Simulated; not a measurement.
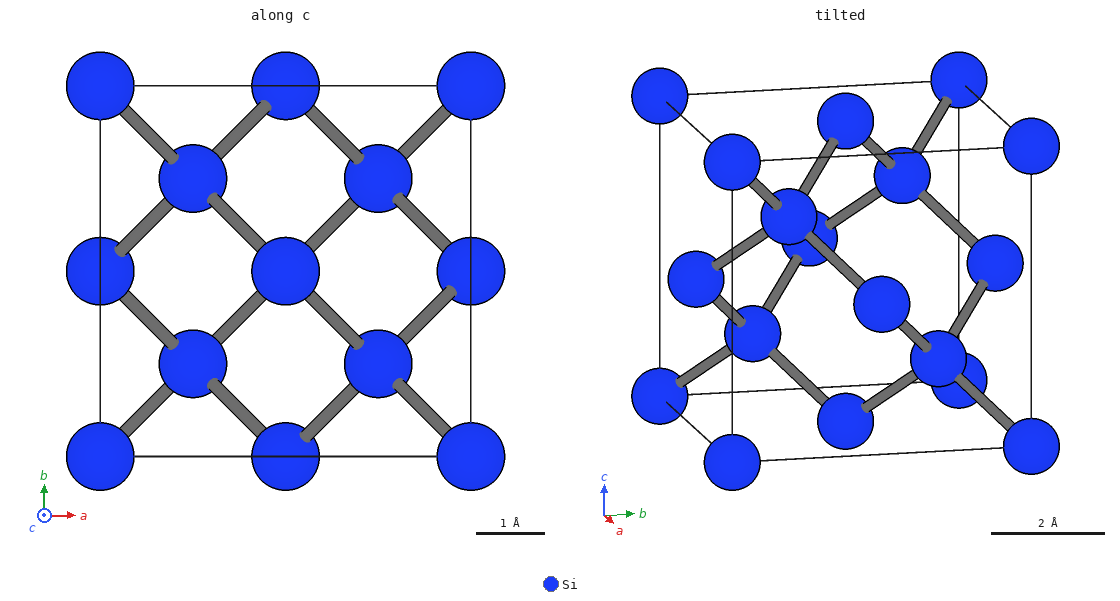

An orthographic ball-and-stick view of the structure, along the c axis and slightly off an axis. The frame is the conventional unit cell; atoms at its boundary are shown with their periodic copies.

Si, space group Fd-3m (No. 227), a = 5.47 Å, b = 5.47 Å, c = 5.47 Å, α = 90.00°, β = 90.00°, γ = 90.00°.

Calculation details: DFT r2SCAN, scalar-relativistic, plane waves, PAW; 500 eV cutoff, k-points about 0.25 Å⁻¹ apart, Gaussian smearing of 0.02 eV, no spin polarisation.

Predict the gap.

A semiconductor at this level, with a gap of 0.83 eV on the k-mesh (the true edges may lie between mesh points, so the gap can be somewhat smaller).

The cell started as a structure type filled with this element by a generator (whether the element takes this form wasn't checked). Earlier steps of the study may have refined or changed the cell and positions. A calculation with the program used it as input.

The run behind this (2 atoms in its input, 2 SCF iterations) needed 1.9 s (wall time) on one thread of Arm Neoverse V2, with a peak memory of 0.33 GiB. The host was shared, and the program was a development build.
